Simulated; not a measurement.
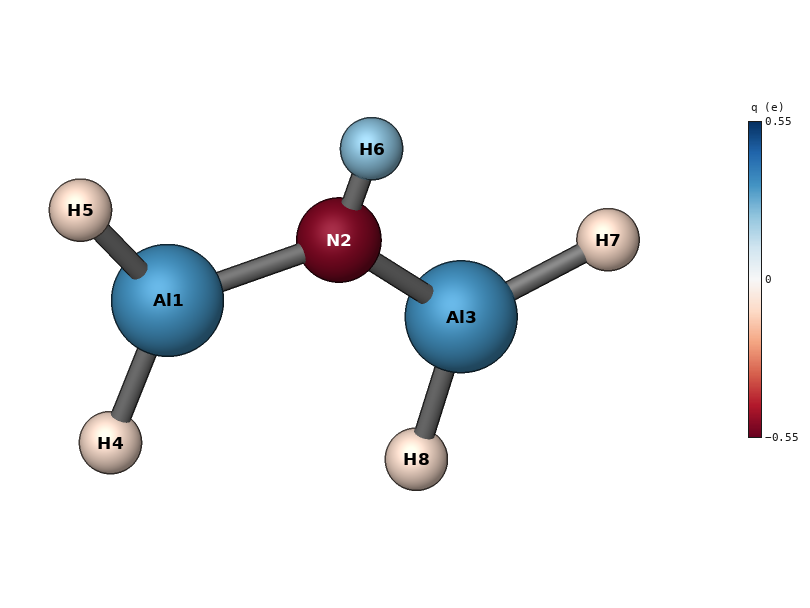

Atoms are coloured by their Mulliken charges. Computed geometry: PBE0-D4/def2-TZVP optimisation. No frequency run is at hand to confirm it as a minimum. Properties computed with RKS PBE0-D4/def2-TZVP.

> Which atom carries the highest charge (most positive or least negative)?

Al1, Al3 (0.33 e).

> And the lowest?

N2 (−0.51 e).

List the Mulliken charges.

| atom | value (e) |
| --- | --- |
| Al1 | 0.33 |
| N2 | −0.51 |
| Al3 | 0.33 |
| H4 | −0.09 |
| H5 | −0.10 |
| H6 | 0.23 |
| H7 | −0.10 |
| H8 | −0.09 |

Mulliken values depend strongly on the basis set and can even reverse the polarity of a bond.

The PBE0-D4/def2-TZVP relaxation behind this (8 atoms in its input) took 23 s on 2 threads of Arm Neoverse V2. The host was shared with other jobs. The program was a development build.
